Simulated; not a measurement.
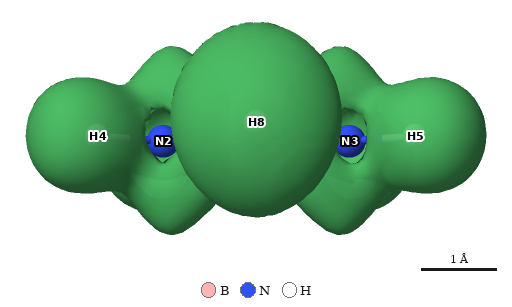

The picture shows: BH5N2 (SMILES NBN). Isosurface of the ELF at 0.75 (green), seen from one side. Only the valence region is drawn (cores and ρ < 0.01 e/Å³ removed).

Geometry: B3LYP-D3(BJ)/def2-SVP.

Computed with isolated molecule in a Gaussian basis; Kohn-Sham density functional theory, functional PBE0.

```xyz
8

B    -0.1620    0.0781   -0.9549
N    -0.6574   -0.9257   -0.0913
N     1.2160    0.3408   -1.1314
H    -1.6469   -1.0963    0.0196
H     1.5479    1.0636   -1.7543
H     1.9599   -0.1604   -0.6610
H    -0.0764   -1.5371    0.4696
H    -0.9588    0.7473   -1.5752
```

Describe the localisation domains.

Answer. The ELF exceeds this value in one region around a hydrogen nucleus and two joined regions spread over several atoms (H, N), in which their bonds and any lone pairs are merged.

Values along some short contacts:
B–N (1.41 Å): the ELF peaks at about 0.95 between the atoms, as expected for a polar covalent bond. N–H (1.01 Å): the ELF climbs to about 1 towards the hydrogen, as it does in any bond to H; a covalent bond by its length.

Time and hardware: the run behind this (8 atoms in its input) took 3.6 s on one thread of Arm Neoverse V2. Launch command: `dft run input.yaml --threads 1 --pin off --max-ram 2610MiB --events-out events.jsonl --progress --plain --runs-dir runs`. The host was shared with other jobs. The program was a development build.
